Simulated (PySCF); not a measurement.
# What a change does: NMR shielding calculation on C2H7PS2Si

System: C2H7PS2Si, SMILES P[SiH]1SCCS1.
Method of run A: GIAO PBE0/pcSseg-1 NMR shielding, non-relativistic, gas phase (PySCF 2.14.0).

The geometry comes from this level: GFN2-xTB. Text and figures count atoms from 1; the logs count them from 0 in places.

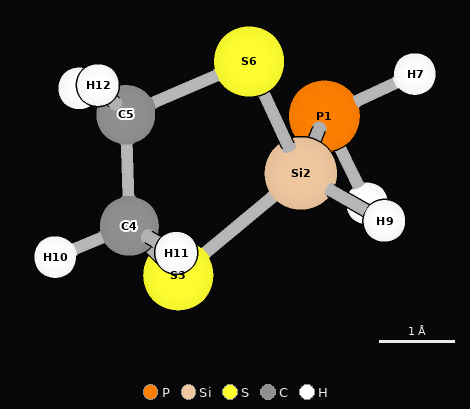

Figure 1. The input geometry (ball-and-stick view, seen at a tilt; atoms are numbered from 1 in the order of the input). Bond lengths as drawn: C–C 1.51 Å, C–H 1.09 Å, C–S 1.82 Å, H–P 1.38 Å, H–Si 1.47 Å, P–Si 2.24 Å and S–Si 2.15 to 2.16 Å.

Input, run A:
```
{"job": {"kind": "nmr", "xc": "PBE0", "basis": "pcSseg-1"}, "charge": 0, "multiplicity": 1}
P      2.912274     0.637965     0.086603
Si     1.043880    -0.325640    -0.674887
S     -0.365630     1.151434    -1.351542
C     -1.804411     0.307654    -0.616917
C     -1.510676    -0.110785     0.802907
S     -0.111242    -1.279748     0.876343
H      3.592713    -0.565717     0.142199
H      3.375906     0.930768    -1.183913
H      1.162678    -1.333772    -1.732510
H     -2.626670     1.022204    -0.645747
H     -2.050128    -0.551890    -1.240340
H     -2.363184    -0.632657     1.236695
H     -1.259899     0.750670     1.422133
```

The first line tells a small driver script what to run in PySCF; the rest is the geometry in Å.

Command:
```bash
OMP_NUM_THREADS=1 python <driver script> task.json out
```

Hardware: 1 CPU thread, shared host.

Output (run A):
```
coarse grid: 13008 points
cycle   1  E = -1506.9518799808  dE =  6.111e-01  |g| = 2.777e-01  |ddm| = 3.461e+00
cycle   2  E = -1506.9522736229  dE = -3.936e-04  |g| = 2.911e-01  |ddm| = 8.842e-01
cycle   3  E = -1506.9762214413  dE = -2.395e-02  |g| = 4.352e-02  |ddm| = 4.930e-01
cycle   4  E = -1506.9767169099  dE = -4.955e-04  |g| = 1.775e-02  |ddm| = 8.946e-02
cycle   5  E = -1506.9768132796  dE = -9.637e-05  |g| = 4.710e-03  |ddm| = 3.055e-02
cycle   6  E = -1506.9768179554  dE = -4.676e-06  |g| = 1.875e-03  |ddm| = 5.939e-03
final grid: 107368 points
cycle   7  E = -1507.0165713298  dE = -2.475e-05  |g| = 5.725e-03  |ddm| = 2.834e-02
cycle   8  E = -1507.0165666045  dE =  4.725e-06  |g| = 7.067e-03  |ddm| = 1.254e-02
cycle   9  E = -1507.0165785938  dE = -1.199e-05  |g| = 8.141e-04  |ddm| = 7.613e-03
cycle  10  E = -1507.0165787729  dE = -1.792e-07  |g| = 1.441e-04  |ddm| = 1.132e-03
cycle  11  E = -1507.0165787782  dE = -5.257e-09  |g| = 4.927e-05  |ddm| = 2.429e-04
cycle  12  E = -1507.0165787789  dE = -7.142e-10  |g| = 1.560e-05  |ddm| = 9.400e-05
converged SCF energy = -1507.0165787789

GIAO shielding tensors (ppm)
atom      isotropic    diamagn.    paramagn.     s11        s22        s33       span
  0 P      605.408     966.087    -360.680    570.274    618.064    627.884     57.610
  1 Si     316.213     878.427    -562.214    257.946    338.147    352.547     94.601
  2 S      606.627    1057.930    -451.303    465.539    540.188    814.154    348.615
  3 C      144.061     251.511    -107.450    110.182    153.349    168.651     58.470
  4 C      145.138     251.050    -105.912    112.735    154.267    168.413     55.678
  5 S      615.529    1058.033    -442.505    466.908    567.516    812.161    345.253
  6 H       30.245      28.808       1.437     24.627     27.473     38.635     14.008
  7 H       30.199      28.673       1.526     24.325     27.615     38.657     14.332
  8 H       25.318      28.449      -3.131     21.121     22.744     32.090     10.969
  9 H       28.580      29.597      -1.017     21.555     26.542     37.644     16.089
 10 H       29.039      30.478      -1.438     23.107     26.647     37.364     14.257
 11 H       28.632      29.773      -1.141     21.699     26.677     37.521     15.822
 12 H       28.999      30.788      -1.789     23.435     26.594     36.968     13.534
```

The input of run B differs as follows (lines with − go, lines with + come):
```diff
-"basis": "pcSseg-1"
+"basis": "6-311G**"
+"pop": false
+"scf": {"guess": "huckel"}
```

How does run B compare with run A?

The total energy of run B is 74.7 kcal/mol lower, which measures the change of settings and not a stability. The dipole moment goes from 0.89 to 0.84 D. Of all shieldings, the largest change is that of Si2, by +6.8 ppm. The SCF takes 13 iterations against 12. The basis functions go from 165 to 182.

Output (run B):
```
final grid: 107368 points
cycle   1  E = -1502.5146227204  dE =  2.269e+00  |g| = 4.444e+00  |ddm| = 5.966e+00
cycle   2  E = -1485.4575057941  dE =  1.706e+01  |g| = 5.834e+00  |ddm| = 2.992e+01
cycle   3  E = -1492.2106767074  dE = -6.753e+00  |g| = 5.068e+00  |ddm| = 3.519e+01
cycle   4  E = -1506.9693837926  dE = -1.476e+01  |g| = 6.886e-01  |ddm| = 1.896e+01
cycle   5  E = -1507.0675532124  dE = -9.817e-02  |g| = 4.878e-01  |ddm| = 1.644e+00
cycle   6  E = -1507.1317817039  dE = -6.423e-02  |g| = 9.443e-02  |ddm| = 5.632e-01
cycle   7  E = -1507.1344889568  dE = -2.707e-03  |g| = 6.357e-02  |ddm| = 2.317e-01
cycle   8  E = -1507.1356096181  dE = -1.121e-03  |g| = 1.210e-02  |ddm| = 8.552e-02
cycle   9  E = -1507.1356430646  dE = -3.345e-05  |g| = 3.025e-03  |ddm| = 1.901e-02
cycle  10  E = -1507.1356457144  dE = -2.650e-06  |g| = 9.096e-04  |ddm| = 5.403e-03
cycle  11  E = -1507.1356459451  dE = -2.306e-07  |g| = 2.115e-04  |ddm| = 1.363e-03
cycle  12  E = -1507.1356459554  dE = -1.035e-08  |g| = 5.849e-05  |ddm| = 3.081e-04
cycle  13  E = -1507.1356459564  dE = -9.504e-10  |g| = 1.594e-05  |ddm| = 9.842e-05
converged SCF energy = -1507.1356459564

GIAO shielding tensors (ppm)
atom      isotropic    diamagn.    paramagn.     s11        s22        s33       span
  0 P      603.161     965.651    -362.490    573.404    617.550    618.530     45.126
  1 Si     323.050     878.088    -555.039    266.976    343.598    358.575     91.599
  2 S      603.464    1056.561    -453.097    465.688    542.273    802.430    336.741
  3 C      146.854     250.357    -103.503    112.310    156.781    171.470     59.160
  4 C      147.978     249.838    -101.860    115.220    157.651    171.064     55.843
  5 S      612.246    1056.634    -444.387    466.134    570.782    799.822    333.688
  6 H       30.364      29.200       1.164     24.722     27.683     38.687     13.965
  7 H       30.295      29.076       1.219     24.394     27.805     38.686     14.293
  8 H       25.774      28.532      -2.758     21.567     23.257     32.498     10.931
  9 H       28.790      30.112      -1.322     21.767     26.940     37.663     15.895
 10 H       29.263      30.483      -1.220     23.367     27.047     37.375     14.009
 11 H       28.871      30.287      -1.416     21.968     27.092     37.552     15.584
 12 H       29.260      30.727      -1.466     23.643     27.003     37.135     13.492
```

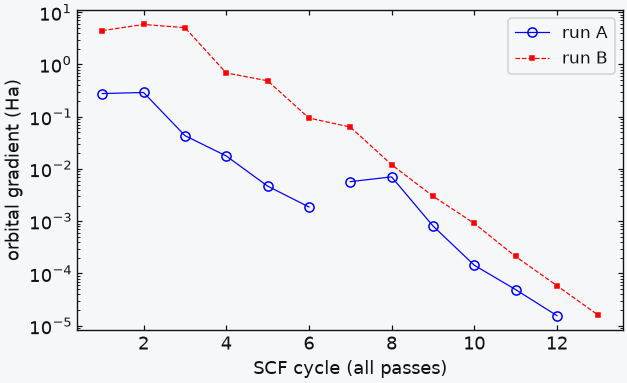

Figure 2. Convergence of the two runs: orbital gradient against the SCF cycle. A break in a curve parts two SCF passes (coarse and final grid). Run A takes 12 cycles in all, and run B takes 13.

The two runs side by side:

```csv
quantity,run A,run B
outcome,converged,converged
total energy (hartree),−1507.016579,−1507.135646
HOMO (eV),−7.00,−6.97
LUMO (eV),−0.43,−0.46
dipole moment (D),0.89,0.84
shielding of P1 (ppm),605.4,603.2
shielding of Si2 (ppm),316.2,323.0
shielding of S3 (ppm),606.6,603.5
shielding of C4 (ppm),144.1,146.9
shielding of C5 (ppm),145.1,148.0
shielding of S6 (ppm),615.5,612.2
shielding of H9 (ppm),25.3,25.8
SCF iterations,12,13
basis functions,165,182
wall time (shared host),39 s,35 s
```

Hardware for the timed runs behind this: one thread of Arm Neoverse N1. The machines were shared with other jobs.
